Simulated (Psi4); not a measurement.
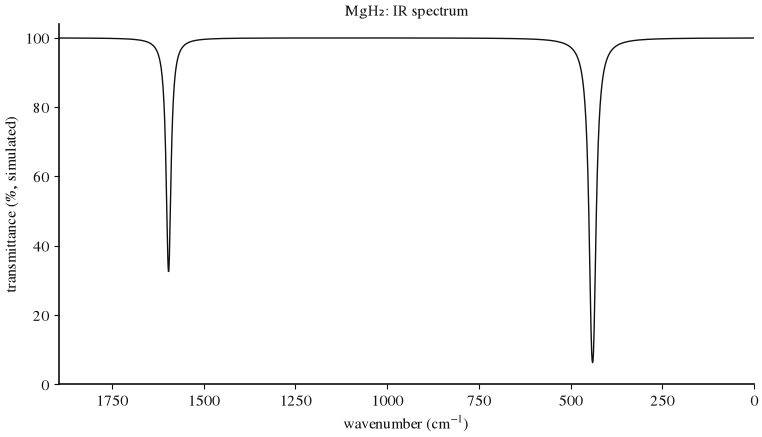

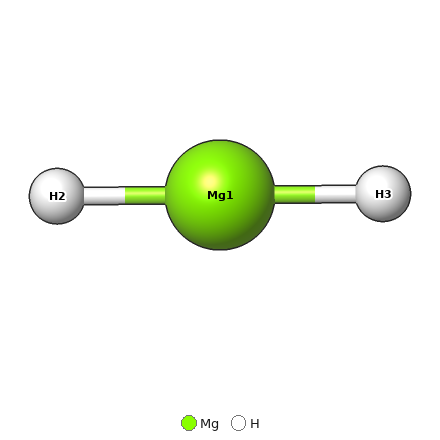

Infrared spectrum of MgH₂, SMILES [H][Mg][H], singlet. Unscaled harmonic wavenumbers and double-harmonic intensities, TPSS/cc-pVDZ in Psi4, at a geometry relaxed at this level, isolated molecule. Modes within 2 cm⁻¹ of each other count as one line, with their intensities summed. Lorentzian lines of 12 cm⁻¹ full width. Close modes add up in the curve.

List the modes.

Answer.
```csv
cm⁻¹,km/mol
440.3 (×2),892.2
1568.7,0.0
1595.7,362.9
```

Note: double-zeta basis.

Timing: the Psi4 run behind this (3 atoms in its input) took 32 s on one thread of Intel Xeon 6975P-C (Granite Rapids). The host was shared with other jobs, which can slow a run.
